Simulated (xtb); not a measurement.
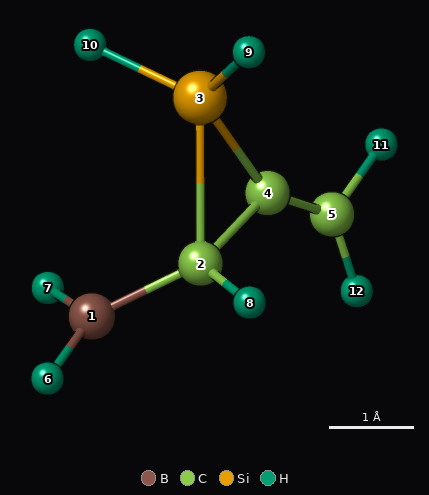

The starting structure (ball-and-stick view, seen at a tilt; atoms are numbered from 1 in the order of the input). Bond lengths as drawn: B–C 1.49 Å, B–H 1.12 to 1.15 Å, C–C 1.18 to 1.52 Å, C–H 1.05 to 1.21 Å, C–Si 1.86 to 2.00 Å and H–Si 1.34 to 1.53 Å.

## Run report: C₃H₇BSi, geometry relaxation (part 1 of 4)

System: C₃H₇BSi, SMILES BC1[SiH2]C1=C.
Method: GFN2-xTB (xtb 6.7.1).

### The input (geom.xyz)
```
12
C3H7BSi
B     -1.511200     1.089800     0.115280
C     -0.514150     0.109650     0.620340
Si     1.411220     0.640380     0.494120
C      0.388200    -0.700640    -0.295870
C      0.249430    -1.703600    -0.893620
H     -2.279150     1.596620     0.806600
H     -1.442830     1.420030    -0.956400
H     -0.705920    -0.344170     1.591230
H      2.218070     0.498070     1.554240
H      1.601320     1.899560    -0.345570
H      1.126650    -2.232260    -1.542310
H     -0.599220    -2.301740    -1.060480
```

Command:
```bash
xtb geom.xyz -u 0 --ohess extreme -P 1 > out.txt
```

### Log
```
* xtb version 6.7.1
   ID    Z sym.   atoms
    1    5 B      1
    2    6 C      2, 4, 5
    3   14 Si     3
    4    1 H      6-12

           -------------------------------------------------
          |                Calculation Setup                |
           -------------------------------------------------

          program call               : xtb geom.xyz -u 0 --ohess extreme -P 1
          coordinate file            : geom.xyz
          omp threads                :                     1

           -------------------------------------------------
          |                 G F N 2 - x T B                 |
           -------------------------------------------------

      * Hamiltonian:
        H0-scaling (s, p, d)           1.850000    2.230000    2.230000
        zeta-weighting                 0.500000
      * Dispersion:
        s8                             2.700000
        a1                             0.520000
        a2                             5.000000
        s9                             5.000000
      * Repulsion:
        kExp                           1.500000    1.000000
        rExp                           1.000000
      * Coulomb:
        alpha                          2.000000
        third order                    shell-resolved
        anisotropic                    true
        a3                             3.000000
        a5                             4.000000
        cn-shift                       1.200000
        cn-exp                         4.000000
        max-rad                        5.000000

          ...................................................
          :                      SETUP                      :
          :.................................................:
          :  # basis functions                  33          :
          :  # atomic orbitals                  32          :
          :  # shells                           18          :
          :  # electrons                        26          :
          :  max. iterations                   250          :
          :  Hamiltonian                  GFN2-xTB          :
          :  restarted?                      false          :
          :  GBSA solvation                  false          :
          :  PC potential                    false          :
          :  electronic temp.          300.0000000     K    :
          :  accuracy                    1.0000000          :
          :  -> integral cutoff          0.2500000E+02      :
          :  -> integral neglect         0.1000000E-07      :
          :  -> SCF convergence          0.1000000E-05 Eh   :
          :  -> wf. convergence          0.1000000E-03 e    :
          :  Broyden damping             0.4000000          :
          :  net charge                          0          :
          :  unpaired electrons                  0          :
          ...................................................

 iter      E             dE          RMSdq      gap      omega  full diag
   1    -12.9235798 -0.129236E+02  0.818E+00    3.65       0.0  T
   2    -13.0640488 -0.140469E+00  0.489E+00    2.51       1.0  T
   3    -13.0641768 -0.127982E-03  0.319E+00    3.36       1.0  T
   4    -13.0944925 -0.303157E-01  0.106E+00    2.98       1.0  T
   5    -13.0965987 -0.210624E-02  0.594E-01    3.12       1.0  T
   6    -13.0980520 -0.145325E-02  0.264E-01    3.06       1.0  T
   7    -13.0981940 -0.142054E-03  0.126E-01    3.04       1.0  T
   8    -13.0981824  0.116476E-04  0.762E-02    3.05       1.0  T
   9    -13.0982081 -0.256848E-04  0.150E-02    3.04       1.9  T
  10    -13.0982092 -0.113527E-05  0.859E-03    3.04       3.4  T
  11    -13.0982091  0.838933E-07  0.659E-03    3.04       4.4  T
  12    -13.0982095 -0.384373E-06  0.111E-03    3.04      26.1  T
  13    -13.0982095 -0.634891E-08  0.610E-04    3.04      47.3  T
  14    -13.0982095 -0.164607E-08  0.103E-04    3.04     281.2  T

   *** convergence criteria satisfied after 14 iterations ***

         #    Occupation            Energy/Eh            Energy/eV
      -------------------------------------------------------------
         1        2.0000           -0.7414432             -20.1757
       ...           ...                  ...                  ...
         7        2.0000           -0.4685536             -12.7500
         8        2.0000           -0.4446602             -12.0998
         9        2.0000           -0.4357774             -11.8581
        10        2.0000           -0.4068149             -11.0700
        11        2.0000           -0.3924383             -10.6788
        12        2.0000           -0.3796035             -10.3295
        13        2.0000           -0.3474098              -9.4535 (HOMO)
        14                         -0.2355460              -6.4095 (LUMO)
        15                         -0.2106490              -5.7321
        16                         -0.1825972              -4.9687
        17                         -0.1745867              -4.7507
        18                         -0.1330061              -3.6193
       ...                                ...                  ...
        32                          1.3318903              36.2426
      -------------------------------------------------------------
                  HL-Gap            0.1118638 Eh            3.0440 eV
             Fermi-level           -0.2914779 Eh           -7.9315 eV

 SCC (total)                   0 d,  0 h,  0 min,  0.022 sec
 SCC setup                      ...        0 min,  0.000 sec (  0.990%)
 Dispersion                     ...        0 min,  0.000 sec (  0.610%)
 classical contributions        ...        0 min,  0.000 sec (  0.200%)
 integral evaluation            ...        0 min,  0.003 sec ( 11.912%)
 iterations                     ...        0 min,  0.010 sec ( 47.523%)
 molecular gradient             ...        0 min,  0.008 sec ( 37.528%)
 printout                       ...        0 min,  0.000 sec (  1.072%)

         :::::::::::::::::::::::::::::::::::::::::::::::::::::
         ::                     SUMMARY                     ::
         :::::::::::::::::::::::::::::::::::::::::::::::::::::
         :: total energy             -12.802902575402 Eh    ::
         :: gradient norm              0.393788137352 Eh/a0 ::
         :: HOMO-LUMO gap              3.043968732071 eV    ::
         ::.................................................::
         :: SCC energy               -13.098197959145 Eh    ::
         :: -> isotropic ES            0.038149297846 Eh    ::
         :: -> anisotropic ES          0.005160433879 Eh    ::
         :: -> anisotropic XC          0.006504984975 Eh    ::
         :: -> dispersion             -0.007544508896 Eh    ::
         :: repulsion energy           0.295295383743 Eh    ::
         :: add. restraining           0.000000000000 Eh    ::
         :: total charge              -0.000000000000 e     ::
         :::::::::::::::::::::::::::::::::::::::::::::::::::::

      -----------------------------------------------------------
     |                   =====================                   |
     |                        A N C O P T                        |
     |                   =====================                   |
     |               Approximate Normal Coordinate               |
     |                Rational Function Optimizer                |
      -----------------------------------------------------------
      -----------------------------------------------------------
     |                   =====================                   |
     |                        A N C O P T                        |
     |                   =====================                   |
     |               Approximate Normal Coordinate               |
     |                Rational Function Optimizer                |
      -----------------------------------------------------------

          ...................................................
          :                      SETUP                      :
          :.................................................:
          :   optimization level           extreme          :
          :   max. optcycles                   240          :
          :   ANC micro-cycles                  20          :
          :   degrees of freedom                30          :
          :.................................................:
          :   RF solver                   davidson          :
          :   write xtbopt.log                true          :
          :   linear?                        false          :
          :   energy convergence         0.5000000E-07 Eh   :
          :   grad. convergence          0.5000000E-04 Eh/α :
          :   maxmium RF displ.          1.0000000          :
          :   Hlow (freq-cutoff)         0.1000000E-01      :
          :   Hmax (freq-cutoff)         5.0000000          :
          :   S6 in model hess.         20.0000000          :
          ...................................................

generating ANC from exact Hessian ...
Using Lindh-Hessian (1995)
 Shifting diagonal of input Hessian by    7.1986231423074361E-003
 Lowest  eigenvalues of input Hessian
    0.000000    0.000000    0.000000    0.000000    0.000000    0.000000
    0.010000    0.011151    0.012427    0.012570    0.013786    0.018274
    0.029878    0.034634    0.036940    0.047618    0.060303    0.067162
 Highest eigenvalues
    0.959966    1.020460    1.144912    1.301260    1.479948    2.583905

........................................................................
.............................. CYCLE    1 ..............................
........................................................................

 iter      E             dE          RMSdq      gap      omega  full diag
   1    -13.0982095 -0.130982E+02  0.607E-05    3.04       0.0  T
   2    -13.0982095 -0.345857E-10  0.548E-05    3.04     527.0  T
   3    -13.0982095 -0.193605E-10  0.184E-05    3.04    1567.9  T
     SCC iter.                  ...        0 min,  0.004 sec
     gradient                   ...        0 min,  0.006 sec
 * total energy  :   -12.8029026 Eh     change       -0.2100364E-10 Eh
   gradient norm :     0.3937882 Eh/α   predicted     0.0000000E+00 (-100.00%)
   displ. norm   :     0.2798972 α      lambda       -0.8081936E-01
   maximum displ.:     0.1353530 α      in ANC's #30, #21, #16, ...

........................................................................
.............................. CYCLE    2 ..............................
........................................................................

 iter      E             dE          RMSdq      gap      omega  full diag
   1    -13.0659295 -0.130659E+02  0.626E-01    3.20       0.0  T
   2    -13.0664749 -0.545398E-03  0.535E-01    3.14       1.0  T
   3    -13.0665671 -0.922595E-04  0.327E-01    3.17       1.0  T
   4    -13.0665293  0.378653E-04  0.110E-01    3.15       1.0  T
   5    -13.0665747 -0.454370E-04  0.747E-02    3.17       1.0  T
   6    -13.0665827 -0.799540E-05  0.283E-02    3.17       1.0  T
   7    -13.0665828 -0.714812E-07  0.159E-02    3.17       1.8  T
   8    -13.0665834 -0.619870E-06  0.521E-03    3.17       5.5  T
   9    -13.0665834  0.163045E-08  0.315E-03    3.17       9.2  T
  10    -13.0665834 -0.385160E-07  0.943E-04    3.17      30.6  T
  11    -13.0665834 -0.100175E-08  0.369E-04    3.17      78.2  T
     SCC iter.                  ...        0 min,  0.008 sec
     gradient                   ...        0 min,  0.007 sec
 * total energy  :   -12.8479832 Eh     change       -0.4508062E-01 Eh
   gradient norm :     0.0759580 Eh/α   predicted    -0.4357546E-01 (  -3.34%)
   displ. norm   :     0.1466894 α      lambda       -0.7309539E-02
   maximum displ.:     0.0657158 α      in ANC's #21, #14, #4, ...

........................................................................
.............................. CYCLE    3 ..............................
........................................................................

 iter      E             dE          RMSdq      gap      omega  full diag
   1    -13.0653060 -0.130653E+02  0.317E-01    3.20       0.0  T
   2    -13.0653376 -0.316233E-04  0.206E-01    3.19       1.0  T
   3    -13.0653156  0.220881E-04  0.886E-02    3.20       1.0  T
   4    -13.0653418 -0.262197E-04  0.338E-02    3.19       1.0  T
   5    -13.0653484 -0.662606E-05  0.141E-02    3.19       2.0  T
   6    -13.0653487 -0.344494E-06  0.608E-03    3.19       4.8  T
   7    -13.0653488 -0.341956E-07  0.418E-03    3.19       6.9  T
   8    -13.0653488 -0.215068E-07  0.202E-03    3.19      14.3  T
   9    -13.0653488 -0.795806E-08  0.129E-03    3.19      22.4  T
  10    -13.0653488 -0.196112E-08  0.511E-04    3.19      56.5  T
  11    -13.0653488 -0.298924E-09  0.891E-05    3.19     323.9  T
     SCC iter.                  ...        0 min,  0.006 sec
     gradient                   ...        0 min,  0.005 sec
 * total energy  :   -12.8521356 Eh     change       -0.4152446E-02 Eh
   gradient norm :     0.0160155 Eh/α   predicted    -0.3733410E-02 ( -10.09%)
   displ. norm   :     0.1204408 α      lambda       -0.9001464E-03
   maximum displ.:     0.0714443 α      in ANC's #5, #8, #2, ...

........................................................................
.............................. CYCLE    4 ..............................
........................................................................

 iter      E             dE          RMSdq      gap      omega  full diag
   1    -13.0622869 -0.130623E+02  0.268E-01    3.20       0.0  T
   2    -13.0622920 -0.513021E-05  0.173E-01    3.20       1.0  T
   3    -13.0622679  0.241202E-04  0.656E-02    3.20       1.0  T
   4    -13.0622941 -0.261316E-04  0.248E-02    3.20       1.2  T
   5    -13.0622961 -0.205906E-05  0.125E-02    3.20       2.3  T
   6    -13.0622961 -0.313966E-07  0.425E-03    3.20       6.8  T
   7    -13.0622962 -0.675875E-07  0.255E-03    3.20      11.3  T
   8    -13.0622962 -0.103877E-07  0.106E-03    3.20      27.2  T
   9    -13.0622962 -0.163842E-08  0.658E-04    3.20      43.9  T
  10    -13.0622962 -0.967539E-09  0.271E-04    3.20     106.6  T
     SCC iter.                  ...        0 min,  0.006 sec
     gradient                   ...        0 min,  0.005 sec
 * total energy  :   -12.8524879 Eh     change       -0.3522680E-03 Eh
   gradient norm :     0.0093141 Eh/α   predicted    -0.4566031E-03 (  29.62%)
   displ. norm   :     0.1020653 α      lambda       -0.4768244E-03
   maximum displ.:     0.0566909 α      in ANC's #4, #3, #9, ...

........................................................................
.............................. CYCLE    5 ..............................
........................................................................

 iter      E             dE          RMSdq      gap      omega  full diag
   1    -13.0609075 -0.130609E+02  0.179E-01    3.20       0.0  T
   2    -13.0609090 -0.144038E-05  0.117E-01    3.21       1.0  T
   3    -13.0608862  0.227451E-04  0.540E-02    3.20       1.0  T
   4    -13.0609113 -0.250228E-04  0.176E-02    3.20       1.6  T
   5    -13.0609116 -0.307644E-06  0.964E-03    3.20       3.0  T
   6    -13.0609117 -0.164912E-06  0.209E-03    3.20      13.8  T
   7    -13.0609117 -0.180917E-07  0.175E-03    3.20      16.5  T
   8    -13.0609118 -0.120297E-07  0.660E-04    3.20      43.7  T
   9    -13.0609118  0.198916E-10  0.358E-04    3.20      80.7  T
     SCC iter.                  ...        0 min,  0.005 sec
     gradient                   ...        0 min,  0.005 sec
 * total energy  :   -12.8526909 Eh     change       -0.2029421E-03 Eh
   gradient norm :     0.0065292 Eh/α   predicted    -0.2408959E-03 (  18.70%)
   displ. norm   :     0.0436013 α      lambda       -0.1126909E-03
   maximum displ.:     0.0237509 α      in ANC's #4, #6, #1, ...

........................................................................
.............................. CYCLE    6 ..............................
........................................................................

 iter      E             dE          RMSdq      gap      omega  full diag
   1    -13.0625782 -0.130626E+02  0.991E-02    3.20       0.0  T
   2    -13.0625795 -0.125409E-05  0.589E-02    3.20       1.0  T
   3    -13.0625765  0.299155E-05  0.286E-02    3.20       1.0  T
   4    -13.0625800 -0.345388E-05  0.810E-03    3.20       3.6  T
   5    -13.0625801 -0.118418E-06  0.580E-03    3.20       5.0  T
   6    -13.0625801 -0.270499E-07  0.235E-03    3.20      12.3  T
   7    -13.0625801 -0.189811E-07  0.964E-04    3.20      30.0  T
   8    -13.0625801 -0.187811E-09  0.578E-04    3.20      50.0  T
     SCC iter.                  ...        0 min,  0.005 sec
     gradient                   ...        0 min,  0.005 sec
 * total energy  :   -12.8527592 Eh     change       -0.6834741E-04 Eh
   gradient norm :     0.0037113 Eh/α   predicted    -0.5645213E-04 ( -17.40%)
   displ. norm   :     0.0379393 α      lambda       -0.6074851E-04
   maximum displ.:     0.0257712 α      in ANC's #3, #10, #17, ...
```

Cost: the xtb run behind this (12 atoms in its input) took 1.6 s of wall time on one thread of Intel Xeon at 2.5 GHz (Skylake/Cascade Lake). The host was shared with other jobs, which can slow a run.
